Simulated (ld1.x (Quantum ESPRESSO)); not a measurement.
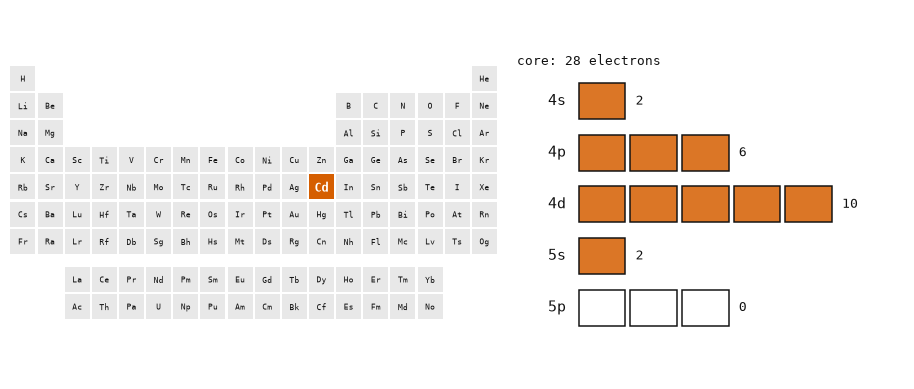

Left, the place of cadmium in the periodic table; right, the valence shells of the reference configuration: a box for each of the 2l + 1 orbitals, shaded by the share of the shell that is filled, with the electron count at the right.

## Run report: Cd, pseudopotential generation (part 1 of 2)

Cadmium (Cd, Z = 48), core [Ar] 3d10, reference valence 4s2 4p6 4d10 5s2 5p0, valence charge 20. Computed at this level: PAW potential, PBE, scalar-relativistic, made with ld1.x (Quantum ESPRESSO) 7.5.

### Input file
```
 &input
   title='Cd', zed=48., rel=1, dft='PBE', iswitch=3,
   config='[Kr] 4d10 5s2 5p0',
   nld=3, rlderiv=1.60, eminld=-10.0, emaxld=5.0, deld=0.04
 /
 &inputp
   pseudotype=3, lpaw=.true., tm=.true., lloc=-2, rcloc=1.00,
   nlcc=.true., rcore=1.35,
   which_augfun='PSQ', rmatch_augfun_nc=.true.,
   file_pseudopw='Cd.UPF', file_wfcaegen='ae.wfc', file_wfcncgen='nc.wfc', file_beta='beta', file_chi='chi', file_wfcusgen='us.wfc'
 /
6
4S  1  0   2.00   0.00  1.15  1.30  0.0
5S  2  0   2.00   0.00  1.15  1.30  0.0
4P  2  1   6.00   0.00  1.35  1.45  0.0
5P  3  1   0.00   0.00  1.35  1.45  0.0
4D  3  2  10.00   0.00  1.25  1.45  0.0
4D  3  2   0.00   3.35  1.25  1.45  0.0
 &test
   configts(1)='4s2 4p6 4d10 5s2 5p0'
 /
```

### Input of the test run
```
 &input
   title='Cd', zed=48., rel=1, dft='PBE', iswitch=2,
   config='[Kr] 4d10 5s2 5p0'
 /
 &test
   file_pseudo='Cd.UPF', nconf=8,
   configts(1)='4s2 4p6 4d10 5s2 5p0',
   configts(2)='4s2 4p6 4d10 5s1 5p0',
   configts(3)='4s2 4p6 4d10 5s0 5p0',
   configts(4)='4s2 4p6 4d9 5s0 5p0',
   configts(5)='4s2 4p6 4d10 5s1 5p1',
   configts(6)='4s2 4p6 4d10 5s0 5p1',
   configts(7)='4s2 4p5 4d10 5s2 5p0',
   configts(8)='4s2 4p6 4d10 5s0 5p2'
 /
```

Hardware: 1 CPU thread, shared host.

Run as:
```bash
ld1.x < Cd.in > Cd.out
```

### The program's output
```
     Program LD1 v.7.5
     --------------------------- All-electron run ----------------------------

     Cd
     scalar relativistic calculation

     atomic number is 48.00
     dft =PBE   lsd =0 sic =0 latt =0  beta=0.20 tr2=1.0E-14
     Exchange-correlation= PBE
                           (   1   4   3   4   0   0   0)
     mesh =1239 r(mesh) =  99.86297 a.u. xmin = -7.00 dx = 0.01250
     1 Ry =  13.60569312 eV, c = 137.03599908

     n l     nl                  e(Ry)          e(Ha)          e(eV)
     1 0     1S 1( 2.00)     -1949.6083      -974.8042    -26525.7728
     2 0     2S 1( 2.00)      -289.4416      -144.7208     -3938.0529
     2 1     2P 1( 6.00)      -259.7080      -129.8540     -3533.5072
     3 0     3S 1( 2.00)       -53.9458       -26.9729      -733.9697
     3 1     3P 1( 6.00)       -44.1926       -22.0963      -601.2706
     4 0     4S 1( 2.00)        -7.7848        -3.8924      -105.9175
     4 1     4P 1( 6.00)        -4.9220        -2.4610       -66.9671
     3 2     3D 1(10.00)       -28.9318       -14.4659      -393.6377
     4 2     4D 1(10.00)        -0.8624        -0.4312       -11.7329
     5 0     5S 1( 2.00)        -0.4159        -0.2080        -5.6592
     5 1     5P 1( 0.00)        -0.0870        -0.0435        -1.1835

     final scf error:  7.0E-15 reached in  26 iterations

     Etot =  -11189.313619 Ry,   -5594.656809 Ha, -152238.367353 eV

     Ekin =   11643.488319 Ry,    5821.744159 Ha,  158417.728944 eV
     Encl =  -27054.241347 Ry,  -13527.120673 Ha, -368091.705440 eV
     Eh   =    4530.042769 Ry,    2265.021385 Ha,   61634.371750 eV
     Exc  =    -308.603360 Ry,    -154.301680 Ha,   -4198.762607 eV

     normalization and overlap integrals

     s(1S/1S) =  1.000000  <r> =   0.0304  <r2> =    0.0012  r(max) =   0.0196
     s(2S/2S) =  1.000000  <r> =   0.1317  <r2> =    0.0204  r(max) =   0.1112
     s(2P/2P) =  1.000000  <r> =   0.1149  <r2> =    0.0161  r(max) =   0.0888
     s(3S/3S) =  1.000000  <r> =   0.3583  <r2> =    0.1468  r(max) =   0.3259
     s(3P/3P) =  1.000000  <r> =   0.3571  <r2> =    0.1480  r(max) =   0.3178
     s(4S/4S) =  1.000000  <r> =   0.8791  <r2> =    0.8757  r(max) =   0.7916
     s(4P/4P) =  1.000000  <r> =   0.9602  <r2> =    1.0567  r(max) =   0.8427
     s(3D/3D) =  1.000000  <r> =   0.3347  <r2> =    0.1333  r(max) =   0.2668
     s(4D/4D) =  1.000000  <r> =   1.2895  <r2> =    2.0329  r(max) =   0.9790
     s(5S/5S) =  1.000000  <r> =   2.8995  <r2> =    9.7602  r(max) =   2.3486
     s(5P/5P) =  1.000000  <r> =   4.5624  <r2> =   25.1869  r(max) =   3.3328

     ------------------------ End of All-electron run ------------------------

     --------------------- Generating PAW atomic setup --------------------

      Generating local potential from pseudized AE potential:
      Matching radius rcloc =   1.0000
      Enforcing V''(0)=0 (lloc=-2)

      Local pseudo, rcloc= 1.004 Estimated cut-off energy=    31.17 Ry

      Computing core charge for nlcc:

       r > 1.35 : true rho core
       r < 1.35 : rho core = a sin(br)/r    a=   0.01  b=   2.17

      Integrated core pseudo-charge :   0.01
      Wfc-us  4S rcutus= 1.289  Estimated cut-off energy=    32.32 Ry
      Wfc-us  5S rcutus= 1.289  Estimated cut-off energy=    62.89 Ry
      Wfc-us  4P rcutus= 1.461  Estimated cut-off energy=    39.73 Ry
      Wfc-us  5P rcutus= 1.461  Estimated cut-off energy=    72.21 Ry
      Wfc-us  4D rcutus= 1.461  Estimated cut-off energy=    54.27 Ry
      Wfc-us  4D rcutus= 1.461  Estimated cut-off energy=    90.65 Ry

     Required augmentation: PSQ   radius:    1.450000

     Q pseudized with Bessel functions
     Expected ecutrho=     273.5761 due to l1=  2   l2=  2

     Estimated PAW energy = -606.110070 Ryd

     The PAW screened D coefficients
    18.08757     5.61707     0.00000     0.00000     0.00000     0.00000
     5.61707     1.72966     0.00000     0.00000     0.00000     0.00000
     0.00000     0.00000     1.90176     1.07883     0.00000     0.00000
     0.00000     0.00000     1.07883     0.25857     0.00000     0.00000
     0.00000     0.00000     0.00000     0.00000    -0.11543     0.25467
     0.00000     0.00000     0.00000     0.00000     0.25467    -0.17540

     The PAW descreened D coefficients (US)
     0.85950    -0.36171     0.00000     0.00000     0.00000     0.00000
    -0.36171    -0.28028     0.00000     0.00000     0.00000     0.00000
     0.00000     0.00000     2.98124    -1.06059     0.00000     0.00000
     0.00000     0.00000    -1.06059    -0.55053     0.00000     0.00000
     0.00000     0.00000     0.00000     0.00000     2.43596     1.28053
     0.00000     0.00000     0.00000     0.00000     1.28053    -0.88434

     ------------------- End of pseudopotential generation -------------------

     --------------------------- All-electron run ----------------------------

     Cd
     scalar relativistic calculation

     atomic number is 48.00
     dft = SLA  PW   PBX  PBC   lsd =0 sic =0 latt =0  beta=0.20 tr2=1.0E-14
     Exchange-correlation=  SLA  PW   PBX  PBC
                           (   1   4   3   4   0   0   0)
     mesh =1239 r(mesh) =  99.86297 a.u. xmin = -7.00 dx = 0.01250
     1 Ry =  13.60569312 eV, c = 137.03599908

     n l     nl                  e(Ry)          e(Ha)          e(eV)
     1 0     1S 1( 2.00)     -1949.6083      -974.8042    -26525.7728
     2 0     2S 1( 2.00)      -289.4416      -144.7208     -3938.0529
     2 1     2P 1( 6.00)      -259.7080      -129.8540     -3533.5072
     3 0     3S 1( 2.00)       -53.9458       -26.9729      -733.9697
     3 1     3P 1( 6.00)       -44.1926       -22.0963      -601.2706
     4 0     4S 1( 2.00)        -7.7848        -3.8924      -105.9175
     4 1     4P 1( 6.00)        -4.9220        -2.4610       -66.9671
     3 2     3D 1(10.00)       -28.9318       -14.4659      -393.6377
     4 2     4D 1(10.00)        -0.8624        -0.4312       -11.7329
     5 0     5S 1( 2.00)        -0.4159        -0.2080        -5.6592
     5 1     5P 1( 0.00)        -0.0870        -0.0435        -1.1835

     final scf error:  7.0E-15 reached in  26 iterations

     Etot =  -11189.313619 Ry,   -5594.656809 Ha, -152238.367353 eV

     Ekin =   11643.488319 Ry,    5821.744159 Ha,  158417.728944 eV
     Encl =  -27054.241347 Ry,  -13527.120673 Ha, -368091.705440 eV
     Eh   =    4530.042769 Ry,    2265.021385 Ha,   61634.371750 eV
     Exc  =    -308.603360 Ry,    -154.301680 Ha,   -4198.762607 eV

     normalization and overlap integrals

     s(1S/1S) =  1.000000  <r> =   0.0304  <r2> =    0.0012  r(max) =   0.0196
     s(2S/2S) =  1.000000  <r> =   0.1317  <r2> =    0.0204  r(max) =   0.1112
     s(2P/2P) =  1.000000  <r> =   0.1149  <r2> =    0.0161  r(max) =   0.0888
     s(3S/3S) =  1.000000  <r> =   0.3583  <r2> =    0.1468  r(max) =   0.3259
     s(3P/3P) =  1.000000  <r> =   0.3571  <r2> =    0.1480  r(max) =   0.3178
     s(4S/4S) =  1.000000  <r> =   0.8791  <r2> =    0.8757  r(max) =   0.7916
     s(4P/4P) =  1.000000  <r> =   0.9602  <r2> =    1.0567  r(max) =   0.8427
     s(3D/3D) =  1.000000  <r> =   0.3347  <r2> =    0.1333  r(max) =   0.2668
     s(4D/4D) =  1.000000  <r> =   1.2895  <r2> =    2.0329  r(max) =   0.9790
     s(5S/5S) =  1.000000  <r> =   2.8995  <r2> =    9.7602  r(max) =   2.3486
     s(5P/5P) =  1.000000  <r> =   4.5624  <r2> =   25.1869  r(max) =   3.3328

     ------------------------ End of All-electron run ------------------------

     Computing logarithmic derivative in   1.60411
     Computing logarithmic derivative in   1.60411
     Computing the partial wave expansion
     R is outside the sphere for l=    0 j= 0.00
     R is outside the sphere for l=    0 j= 0.00
     R is outside the sphere for l=    1 j= 0.00
     R is outside the sphere for l=    1 j= 0.00
     R is outside the sphere for l=    2 j= 0.00
     R is outside the sphere for l=    2 j= 0.00

     ---------------------- Testing the pseudopotential ----------------------

     Cd
     scalar relativistic calculation

     atomic number is 48.00   valence charge is 20.00
     dft = SLA  PW   PBX  PBC   lsd =0 sic =0 latt =0  beta=0.20 tr2=1.0E-14
     mesh =1239 r(mesh) =  99.86297 xmin = -7.00 dx = 0.01250

     n l     nl             e AE (Ry)        e PS (Ry)    De AE-PS (Ry)
     1 0     4S   1( 2.00)       -7.78479       -7.78472       -0.00007
     2 1     4P   1( 6.00)       -4.92199       -4.92193       -0.00005
     3 2     4D   1(10.00)       -0.86235       -0.86232       -0.00003
     2 0     5S   1( 2.00)       -0.41595       -0.41593       -0.00001
     3 1     5P   1( 0.00)       -0.08698       -0.08698       -0.00000

     eps = 1.5E-15  iter =  8

     Etot =  -11189.313619 Ry,   -5594.656809 Ha, -152238.367353 eV
     Etotps =  -606.110089 Ry,    -303.055045 Ha,   -8246.547874 eV

     Ekin =     444.538151 Ry,     222.269075 Ha,    6048.249659 eV
     Encl =   -1033.290123 Ry,    -516.645062 Ha,  -14058.628324 eV
     Ehrt =     291.245379 Ry,     145.622690 Ha,    3962.595252 eV
     Ecxc =    -308.603496 Ry,    -154.301748 Ha,   -4198.764461 eV
     (Ecc =      -0.001714 Ry,      -0.000857 Ha,      -0.023326 eV)

     ---------------------- End of pseudopotential test ----------------------
```

### Output of the test run (extracts)
```
     ---------------------- Testing the pseudopotential ----------------------

     Cd
     scalar relativistic calculation

     atomic number is 48.00   valence charge is 20.00
     dft =SLA  PW   PBX  PBC   lsd =0 sic =0 latt =0  beta=0.20 tr2=1.0E-14
     mesh =1239 r(mesh) =  99.86297 xmin = -7.00 dx = 0.01250

     n l     nl             e AE (Ry)        e PS (Ry)    De AE-PS (Ry)
     1 0     4S   1( 2.00)       -7.78479       -7.78472       -0.00007
     2 1     4P   1( 6.00)       -4.92199       -4.92193       -0.00005
     3 2     4D   1(10.00)       -0.86235       -0.86232       -0.00003
     2 0     5S   1( 2.00)       -0.41595       -0.41593       -0.00001
     3 1     5P   1( 0.00)       -0.08698       -0.08698       -0.00000

     eps = 1.6E-15  iter =  8

     Etot =  -11189.313619 Ry,   -5594.656809 Ha, -152238.367353 eV
     Etotps =  -606.110089 Ry,    -303.055045 Ha,   -8246.547873 eV

     Ekin =     444.538151 Ry,     222.269075 Ha,    6048.249659 eV
     Encl =   -1033.290123 Ry,    -516.645062 Ha,  -14058.628323 eV
     Ehrt =     291.245379 Ry,     145.622690 Ha,    3962.595252 eV
     Ecxc =    -308.603496 Ry,    -154.301748 Ha,   -4198.764461 eV
     (Ecc =      -0.001714 Ry,      -0.000857 Ha,      -0.023326 eV)

     ---------------------- End of pseudopotential test ----------------------

     ---------------------- Testing the pseudopotential ----------------------

     Cd
     scalar relativistic calculation

     atomic number is 48.00   valence charge is 20.00
     dft =SLA  PW   PBX  PBC   lsd =0 sic =0 latt =0  beta=0.20 tr2=1.0E-14
     mesh =1239 r(mesh) =  99.86297 xmin = -7.00 dx = 0.01250

     n l     nl             e AE (Ry)        e PS (Ry)    De AE-PS (Ry)
     1 0     4S   1( 2.00)       -8.43427       -8.43423       -0.00004
     2 1     4P   1( 6.00)       -5.57265       -5.57261       -0.00004
     3 2     4D   1(10.00)       -1.50745       -1.50745       -0.00001
     2 0     5S   1( 1.00)       -0.95974       -0.95972       -0.00001
     3 1     5P   1( 0.00)       -0.54202       -0.54202       -0.00000

     eps = 5.1E-15  iter = 19

     Etot =  -11188.632128 Ry,   -5594.316064 Ha, -152229.095197 eV
     Etotps =  -605.428493 Ry,    -302.714246 Ha,   -8237.274280 eV
     dEtot_ae =       0.681491 Ry
     dEtot_ps =       0.681597 Ry,   Delta E=      -0.000106 Ry

     Ekin =     443.852461 Ry,     221.926230 Ha,    6038.920371 eV
     Encl =   -1019.746412 Ry,    -509.873206 Ha,  -13874.356749 eV
     Ehrt =     278.653303 Ry,     139.326652 Ha,    3791.271330 eV
     Ecxc =    -308.187844 Ry,    -154.093922 Ha,   -4193.109232 eV
     (Ecc =      -0.001714 Ry,      -0.000857 Ha,      -0.023326 eV)

     ---------------------- End of pseudopotential test ----------------------

     ---------------------- Testing the pseudopotential ----------------------

     Cd
     scalar relativistic calculation

     atomic number is 48.00   valence charge is 20.00
     dft =SLA  PW   PBX  PBC   lsd =0 sic =0 latt =0  beta=0.20 tr2=1.0E-14
     mesh =1239 r(mesh) =  99.86297 xmin = -7.00 dx = 0.01250

     n l     nl             e AE (Ry)        e PS (Ry)    De AE-PS (Ry)
     1 0     4S   1( 2.00)       -9.17447       -9.17454        0.00006
     2 1     4P   1( 6.00)       -6.31349       -6.31353        0.00004
     3 2     4D   1(10.00)       -2.23756       -2.23763        0.00008
     2 0     5S   1( 0.00)       -1.56658       -1.56661        0.00003
     3 1     5P   1( 0.00)       -1.07267       -1.07270        0.00003

     eps = 5.2E-15  iter = 20

     Etot =  -11187.373385 Ry,   -5593.686692 Ha, -152211.969123 eV
     Etotps =  -604.169531 Ry,    -302.084766 Ha,   -8220.145236 eV
     dEtot_ae =       1.940234 Ry
     dEtot_ps =       1.940558 Ry,   Delta E=      -0.000324 Ry

     Ekin =     442.551585 Ry,     221.275793 Ha,    6021.221061 eV
     Encl =   -1003.983577 Ry,    -501.991788 Ha,  -13659.892444 eV
     Ehrt =     264.992745 Ry,     132.496372 Ha,    3605.409964 eV
     Ecxc =    -307.730285 Ry,    -153.865142 Ha,   -4186.883817 eV
     (Ecc =      -0.001714 Ry,      -0.000857 Ha,      -0.023326 eV)

     ---------------------- End of pseudopotential test ----------------------
```

(Continued in part 2.) Outcome of the run: generated, but the overlap operator is not positive, so unusable.

Cost: the calculation behind this took 2.5 s of wall time on one thread (processor not recorded).
